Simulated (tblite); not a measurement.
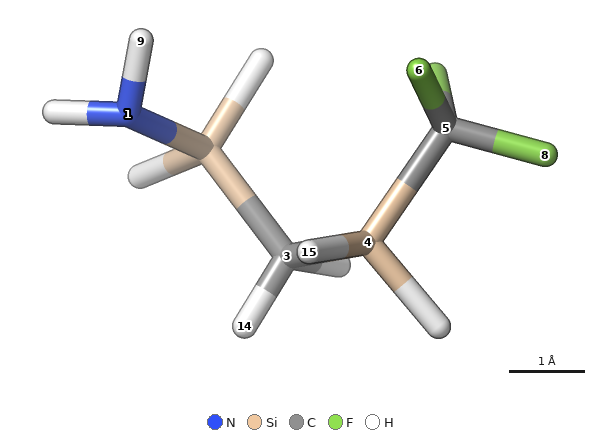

**Figure 1.** The input geometry (stick view, seen at a tilt; atoms are numbered from 1 in the order of the input).

C$_{2}$H$_{8}$F$_{3}$NSi$_{2}$: geometry relaxation

The run: geometry relaxation of C$_{2}$H$_{8}$F$_{3}$NSi$_{2}$. Method and program: GFN2-xTB geometry optimisation, gas phase (tblite 0.8.0).

It belongs to a series of runs on one base structure; here: constitutional isomer.

Input
```
{"job": {"kind": "relax", "xc": "GFN2-xTB", "basis": "xTB"}, "charge": 0, "multiplicity": 1}
N      2.108000     1.191200     0.172900
Si     1.474800    -0.417000     0.571400
C      0.322400    -1.127900    -0.664800
Si    -1.139900    -0.031700    -1.060700
C     -2.124300     0.452500     0.447800
F     -2.070200     1.834800     0.537100
F     -1.643500    -0.114100     1.588500
F     -3.444200     0.081100     0.263700
H      1.853300     1.911400     0.903300
H      3.149100     1.142200     0.228400
H      0.903200    -0.369300     1.926300
H      2.642000    -1.340200     0.672800
H     -0.089500    -2.079200    -0.241700
H      0.836200    -1.386500    -1.601000
H     -0.727700     1.103300    -1.870900
H     -2.057300    -0.841900    -1.884400
```

The first line tells a small driver script what to run in tblite; the rest is the geometry in Å.

Machine: 1 CPU thread, shared host.

Command:
```bash
OMP_NUM_THREADS=1 python <driver script> task.json out
```

What the program printed
```
step      E/eV     max force
  0    -787.21981    2.603
  1    -787.51054    1.249
  2    -787.63100    0.752
  3    -787.70193    0.653
  4    -787.73924    0.416
  5    -787.76042    0.364
  6    -787.77825    0.319
  7    -787.79259    0.331
  8    -787.80239    0.261
  9    -787.80909    0.207
 10    -787.81471    0.206
 11    -787.82016    0.239
 12    -787.82483    0.188
 13    -787.82776    0.124
 14    -787.82950    0.100
 15    -787.83108    0.135
 16    -787.83288    0.117
 17    -787.83474    0.115
 18    -787.83658    0.105
 19    -787.83847    0.163
 20    -787.84047    0.169
 21    -787.84244    0.105
 22    -787.84401    0.084
 23    -787.84521    0.094
 24    -787.84660    0.127
 25    -787.84843    0.119
 26    -787.85033    0.102
 27    -787.85182    0.079
 28    -787.85288    0.086
 29    -787.85390    0.091
 30    -787.85536    0.092
 31    -787.85762    0.116
 32    -787.86050    0.128
 33    -787.86361    0.187
 34    -787.86622    0.157
 35    -787.86834    0.090
 36    -787.87039    0.129
 37    -787.87415    0.213
 38    -787.87887    0.340
 39    -787.88790    0.380
 40    -787.89306    0.292
 41    -787.89798    0.499
 42    -787.90179    0.174
 43    -787.90476    0.174
 44    -787.90791    0.190
 45    -787.90986    0.184
 46    -787.91102    0.086
 47    -787.91256    0.085
 48    -787.91465    0.093
 49    -787.91622    0.104
 50    -787.91727    0.077
 51    -787.91806    0.071
 52    -787.91890    0.086
 53    -787.91985    0.104
 54    -787.92104    0.108
 55    -787.92221    0.108
 56    -787.92317    0.082
 57    -787.92401    0.085
 58    -787.92488    0.101
 59    -787.92574    0.104
 60    -787.92664    0.119
 61    -787.92749    0.072
 62    -787.92823    0.080
 63    -787.92873    0.059
 64    -787.92908    0.071
 65    -787.92936    0.054
 66    -787.92969    0.056
 67    -787.93017    0.065
 68    -787.93073    0.052
 69    -787.93119    0.055
 70    -787.93153    0.052
 71    -787.93188    0.054
 72    -787.93243    0.068
 73    -787.93336    0.083
 74    -787.93470    0.106
 75    -787.93617    0.121
 76    -787.93749    0.108
 77    -787.93853    0.078
 78    -787.93898    0.141
 79    -787.94021    0.074
 80    -787.94127    0.082
 81    -787.94329    0.087
 82    -787.94502    0.149
 83    -787.94728    0.166
 84    -787.95146    0.154
 85    -787.95434    0.117
 86    -787.95350    0.255
 87    -787.95622    0.086
 88    -787.95677    0.077
 89    -787.95800    0.069
 90    -787.95935    0.072
 91    -787.96078    0.077
 92    -787.96154    0.058
 93    -787.96174    0.038
 94    -787.96189    0.047
 95    -787.96203    0.035
 96    -787.96264    0.025
 97    -787.96286    0.028
 98    -787.96301    0.026
 99    -787.96307    0.026
100    -787.96313    0.027
101    -787.96318    0.023
102    -787.96322    0.019
103    -787.96325    0.017
104    -787.96329    0.016
105    -787.96333    0.016
106    -787.96335    0.010
107    -787.96337    0.010
108    -787.96338    0.010
109    -787.96340    0.015
110    -787.96343    0.017
111    -787.96347    0.015
112    -787.96351    0.013
113    -787.96354    0.013
114    -787.96355    0.009
```

Trajectory as extended XYZ (Å, eV, eV/Å), 7 of the 115 frames kept, from step=0 to step=114
```
16
Properties=species:S:1:pos:R:3:forces:R:3 step=0 energy=-787.21981
N     2.1080    1.1912    0.1729    0.6740   0.1700   1.4920
Si    1.4748   -0.4170    0.5714    1.8040   0.7630   1.4530
C     0.3224   -1.1279   -0.6648   -1.0010  -1.1930  -0.6240
Si   -1.1399   -0.0317   -1.0607    0.7030  -0.9120  -2.3350
C    -2.1243    0.4525    0.4478   -0.6680   0.5800   0.2950
F    -2.0702    1.8348    0.5371   -0.4560  -1.2560   0.6930
F    -1.6435   -0.1141    1.5885   -0.9500   0.7740  -0.3670
F    -3.4442    0.0811    0.2637    1.1040   0.6000   0.8450
H     1.8533    1.9114    0.9033    0.2180  -0.9820  -1.2400
H     3.1491    1.1422    0.2284   -1.1360   0.2540  -0.3130
H     0.9032   -0.3693    1.9263   -0.0640  -0.0570  -0.1410
H     2.6420   -1.3402    0.6728   -0.2230   0.1500  -0.0890
H    -0.0895   -2.0792   -0.2417    0.4570   0.5930  -0.3380
H     0.8362   -1.3865   -1.6010   -0.2290   0.0780   0.3440
H    -0.7277    1.1033   -1.8709   -0.0940   0.3250   0.2130
H    -2.0573   -0.8419   -1.8844   -0.1380   0.1120   0.1150
16
Properties=species:S:1:pos:R:3:forces:R:3 step=19 energy=-787.83847
N     2.1498    1.1005    0.2740   -0.0540  -0.0680  -0.0350
Si    1.5735   -0.4647    0.7062   -0.1250  -0.0800  -0.0670
C     0.3403   -1.1293   -0.6272    0.0240   0.0770   0.0150
Si   -1.1209   -0.0747   -1.1836    0.0090   0.0040   0.0430
C    -2.1366    0.4658    0.3995    0.0360   0.0000  -0.0150
F    -2.0836    1.8019    0.5968   -0.0020   0.0000   0.0540
F    -1.7091   -0.0914    1.5538   -0.0300   0.0120   0.0010
F    -3.4484    0.1580    0.3147    0.0220   0.0190  -0.0170
H     1.7544    1.9116    0.7197   -0.0010   0.0010  -0.0450
H     3.1283    1.2413    0.0893   -0.0180   0.0230   0.0260
H     0.8932   -0.4687    1.9985    0.0470   0.0120   0.0280
H     2.7096   -1.3946    0.7012    0.0140   0.0390   0.0040
H    -0.0450   -2.0778   -0.2416    0.0460   0.0590  -0.0540
H     0.9120   -1.3691   -1.5252   -0.0230  -0.0480   0.0480
H    -0.7916    1.1981   -1.8275    0.0290  -0.0280   0.0400
H    -2.1335   -0.7978   -1.9602    0.0250  -0.0230  -0.0270
16
Properties=species:S:1:pos:R:3:forces:R:3 step=38 energy=-787.87887
N     2.0338    1.0260    0.1161    0.0950   0.3240   0.0430
Si    1.5865   -0.5114    0.7462   -0.2020  -0.0370  -0.2500
C     0.3432   -1.1743   -0.5631   -0.0130  -0.0350  -0.0860
Si   -1.0441   -0.0261   -1.1273    0.0570  -0.0700   0.0600
C    -2.1228    0.4900    0.4234    0.0190  -0.0410   0.0240
F    -1.9605    1.7900    0.7698    0.0140  -0.1260  -0.0160
F    -1.8291   -0.2240    1.5337   -0.0440   0.0540   0.0010
F    -3.4481    0.3247    0.2214    0.0870   0.0350   0.0190
H     1.4225    1.8227    0.2556    0.1370  -0.2210  -0.0450
H     2.9951    1.3177    0.2131   -0.1120   0.0430   0.0400
H     0.9998   -0.5186    2.0796   -0.0450  -0.0260   0.1180
H     2.7943   -1.3283    0.6827    0.0850  -0.0580   0.0370
H    -0.0747   -2.1320   -0.2461   -0.0080   0.1140   0.1400
H     0.9283   -1.4077   -1.4540   -0.0060   0.0320  -0.0120
H    -0.6273    1.2674   -1.6674    0.0050  -0.0160  -0.0240
H    -2.0044   -0.7071   -1.9952   -0.0670   0.0270  -0.0490
16
Properties=species:S:1:pos:R:3:forces:R:3 step=57 energy=-787.92401
N     2.0649    1.0546    0.0907   -0.0170   0.0330   0.0760
Si    1.5942   -0.4914    0.6921    0.0080   0.0050  -0.0380
C     0.3319   -1.2006   -0.5712   -0.0200   0.0250   0.0030
Si   -1.0382   -0.0403   -1.1391    0.0150  -0.0110  -0.0690
C    -2.0797    0.4601    0.4347   -0.0060   0.0200   0.0360
F    -1.8040    1.7152    0.8571    0.0610   0.0210   0.0070
F    -1.8685   -0.3343    1.5053   -0.0080  -0.0380   0.0190
F    -3.4101    0.4367    0.2164   -0.0130  -0.0170  -0.0180
H     1.3618    1.7713   -0.0139   -0.0090  -0.0530  -0.0160
H     2.8932    1.4739    0.4837    0.0100  -0.0260  -0.0170
H     0.9959   -0.5383    2.0311   -0.0080   0.0140   0.0010
H     2.8183   -1.2952    0.6680   -0.0020   0.0000  -0.0140
H    -0.1087   -2.0909   -0.1194   -0.0050   0.0280  -0.0160
H     0.8705   -1.5437   -1.4546   -0.0070   0.0410   0.0500
H    -0.5893    1.2537   -1.6567   -0.0010  -0.0040  -0.0130
H    -2.0398   -0.6220   -2.0357    0.0020  -0.0380   0.0110
16
Properties=species:S:1:pos:R:3:forces:R:3 step=76 energy=-787.93749
N     2.0439    1.0759    0.1215    0.0220   0.0140   0.0300
Si    1.5855   -0.4774    0.7056   -0.0020  -0.0040   0.0090
C     0.3388   -1.1695   -0.5753   -0.0310   0.0060  -0.0050
Si   -1.0525   -0.0531   -1.1732    0.0090  -0.0170  -0.0450
C    -2.0329    0.4689    0.4318    0.0010  -0.0560   0.0330
F    -1.5874    1.6322    0.9633   -0.0260  -0.0460  -0.0270
F    -1.9322   -0.4465    1.4198    0.0280   0.0050   0.0470
F    -3.3568    0.6288    0.2302    0.0350   0.0940  -0.0390
H     1.3172    1.7495   -0.0659   -0.0020   0.0070   0.0060
H     2.8227    1.5436    0.5589   -0.0160  -0.0390  -0.0130
H     0.9895   -0.5436    2.0450   -0.0090   0.0180  -0.0040
H     2.7832   -1.3189    0.6569    0.0480   0.0560   0.0190
H    -0.1068   -2.0556   -0.1206    0.0100  -0.0240  -0.0440
H     0.9028   -1.5158   -1.4402   -0.0440   0.0030   0.0010
H    -0.6595    1.2218   -1.7805   -0.0170  -0.0330   0.0310
H    -2.0630   -0.7313   -1.9889   -0.0070   0.0150   0.0010
16
Properties=species:S:1:pos:R:3:forces:R:3 step=95 energy=-787.96203
N     1.9741    1.1083    0.1330   -0.0210  -0.0070   0.0070
Si    1.5514   -0.4577    0.7093   -0.0100  -0.0020   0.0160
C     0.3684   -1.1935   -0.6142   -0.0010   0.0030  -0.0050
Si   -1.0837   -0.1383   -1.1816    0.0090  -0.0070  -0.0060
C    -1.9646    0.4756    0.4452    0.0130  -0.0100  -0.0090
F    -1.2527    1.4338    1.0844    0.0180   0.0260   0.0150
F    -2.1562   -0.5041    1.3529    0.0000  -0.0040   0.0030
F    -3.1796    1.0157    0.2214   -0.0210   0.0050  -0.0120
H     1.2268    1.7659   -0.0270   -0.0060   0.0300  -0.0060
H     2.7394    1.5843    0.5825    0.0180   0.0010   0.0010
H     0.9098   -0.5366    2.0273   -0.0170  -0.0140  -0.0140
H     2.8017   -1.2191    0.7249    0.0060  -0.0080  -0.0130
H    -0.0169   -2.1343   -0.2184    0.0110   0.0090   0.0120
H     0.9634   -1.4557   -1.4876   -0.0200  -0.0020  -0.0140
H    -0.7381    1.1092   -1.8670   -0.0020  -0.0140   0.0160
H    -2.1507   -0.8445   -1.8964    0.0230  -0.0060   0.0120
16
Properties=species:S:1:pos:R:3:forces:R:3 step=114 energy=-787.96355
N     1.9688    1.1161    0.1480   -0.0010   0.0070   0.0050
Si    1.5481   -0.4574    0.7046   -0.0030  -0.0010   0.0020
C     0.3716   -1.1945   -0.6223   -0.0010  -0.0020   0.0030
Si   -1.0865   -0.1456   -1.1806    0.0000  -0.0010  -0.0040
C    -1.9636    0.4825    0.4430    0.0010   0.0060   0.0000
F    -1.2572    1.4565    1.0664   -0.0050  -0.0040  -0.0030
F    -2.1454   -0.4853    1.3653    0.0040   0.0080  -0.0020
F    -3.1844    1.0094    0.2138    0.0090  -0.0010   0.0020
H     1.2308    1.7936    0.0299    0.0040  -0.0050   0.0010
H     2.7657    1.5659    0.5698   -0.0090   0.0020  -0.0020
H     0.8907   -0.5548    2.0131    0.0020  -0.0050   0.0020
H     2.8011   -1.2151    0.7171   -0.0010   0.0010  -0.0060
H    -0.0077   -2.1360   -0.2231    0.0020  -0.0060   0.0010
H     0.9596   -1.4547   -1.5009   -0.0020   0.0020   0.0000
H    -0.7499    1.0984   -1.8742    0.0020  -0.0010   0.0010
H    -2.1494   -0.8699   -1.8812    0.0000   0.0000   0.0000
```

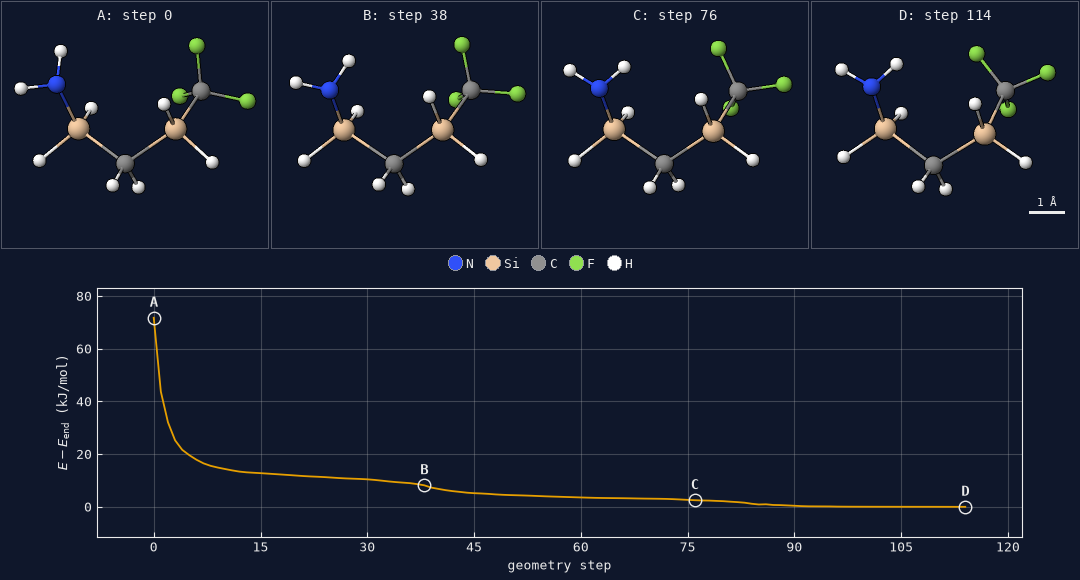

**Figure 2.** Frames of the relaxation (ball-and-stick view, seen at a tilt) above the curves, on which the letters mark them (steps are counted from 0).

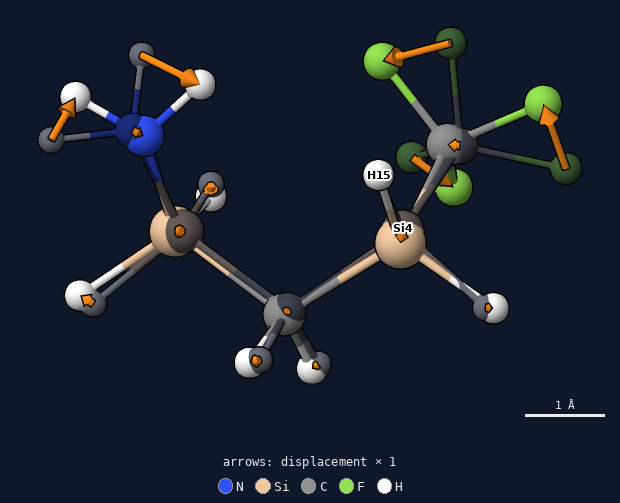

**Figure 3.** Start (faint) and end (solid) with the displacements as orange arrows, at true length (ball-and-stick view, seen at a tilt). The two geometries are laid on each other by the best rigid fit. After 114 geometry steps the energy has fallen by 71.8 kJ/mol. The largest force component goes from 2.3 to 0.009 eV/Å. The atom that moves furthest after the best rigid fit is H9 (1.08 Å). By element the largest moves are H 1.08 Å, F 1.05 Å, Si 0.17 Å, C 0.17 Å, N 0.16 Å. Distances before and after: Si2–C3 1.833 → 1.920 Å, Si4–C5 1.865 → 1.949 Å, N1–Si2 1.774 → 1.721 Å, N1–H9 1.057 → 1.009 Å. Among the angles that change: C5–Si4–H15 113.4° → 103.0°, Si2–N1–H10 107.6° → 117.8°, N1–Si2–C3 115.1° → 106.1°. (Atoms are counted from 1 in the order of the input.)

Key numbers

- outcome: converged
- total energy: −787.9636 eV
- wall time: 1.4 s
- peak memory: 0.18 GiB

Hardware used: one thread of Arm Neoverse N1. The machine was shared with other jobs.
